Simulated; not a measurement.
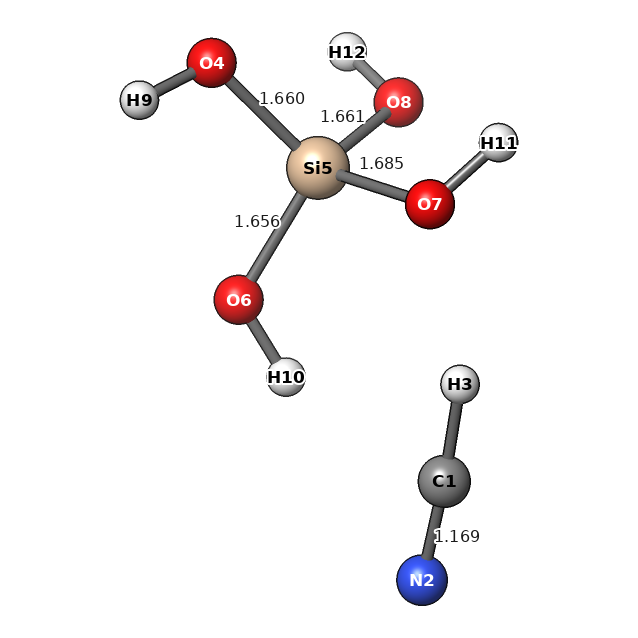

Bond lengths are marked in Å; every bond is drawn as one stick. The computed structure is the end point of a PBE-D4/def2-SVP optimisation. No frequency run is at hand to confirm it as a minimum.

**Assign a bond order to each marked bond.**

C1–N2 triple; O4–Si5 single; Si5–O6 single; Si5–O7 single; Si5–O8 single.

**Give the structure as SMILES.**

C#N.O[Si](O)(O)O

Cost: the run behind this (12 atoms in its input) took 18 s of wall time on one NVIDIA H100 GPU, with 2 threads (processor not recorded). The GPU was shared with other jobs. The program was a development build.
